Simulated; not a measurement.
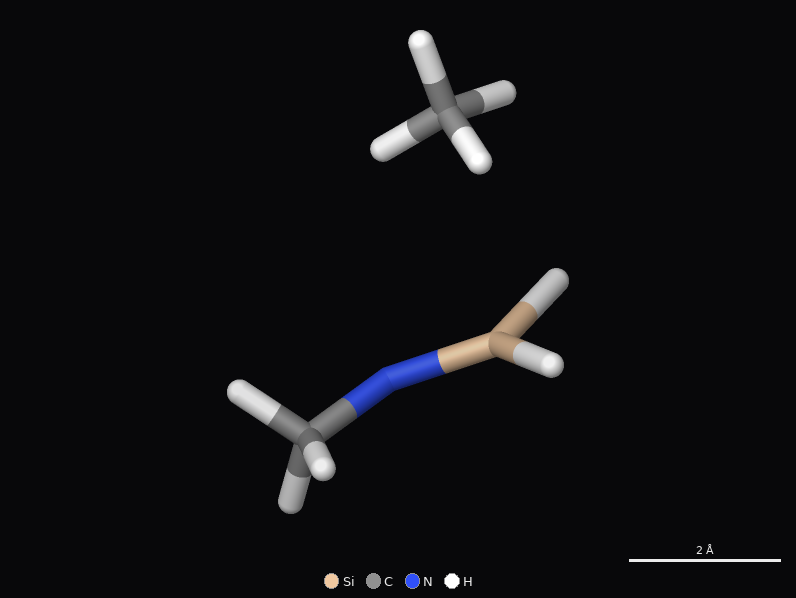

The picture shows a molecular structure as a stick model.

The computed structure is the end point of a PBE0-D4/def2-TZVP optimisation.

Describe the molecule.

Formula C₂H₉NSi. Judged by distances it falls into 2 fragments: CH5NSi, CH4. This geometry has C1 symmetry. Coordination: 1 Si trigonal planar; 2 C tetrahedral; 1 N bent.

Run time: the PBE0-D4/def2-TZVP run behind this (13 atoms in its input) took 3.6 min of wall time on 4 threads of AMD EPYC. The host was shared, so the time is rough. The program was a development build.
